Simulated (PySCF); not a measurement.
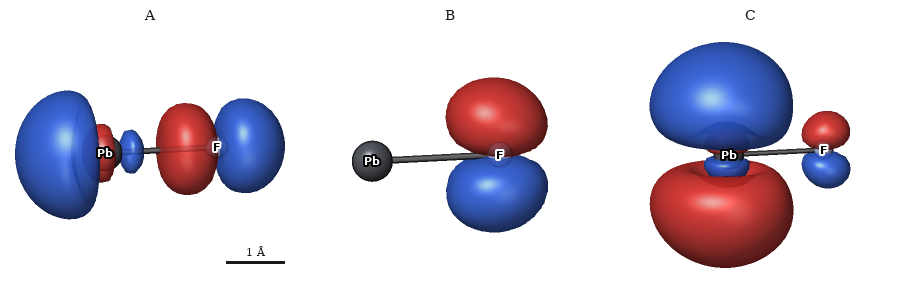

Figure 1: PbF (charge +1). Three frontier orbitals, each drawn at the value that holds 80 % of its norm (red and blue are the two phases), in no order; of a degenerate pair one member is drawn.

Core potentials replace the inner electrons of Pb.

Theory: PBE0/def2-SVPD, non-relativistic Hamiltonian with scalar-relativistic core potentials where named, at a bond length of 2.015 Å in PySCF.

Question: Label each orbital by symmetry, say whether it is occupied, and order them by energy.

Answer: Orbital B: π, occupied, −16.41 eV; mainly on F (95 %).
Orbital A: σ, occupied, −16.21 eV; shared between the atoms (Pb 35 %, F 65 %).
Orbital C: π, empty, −9.15 eV; mainly on Pb (100 %).
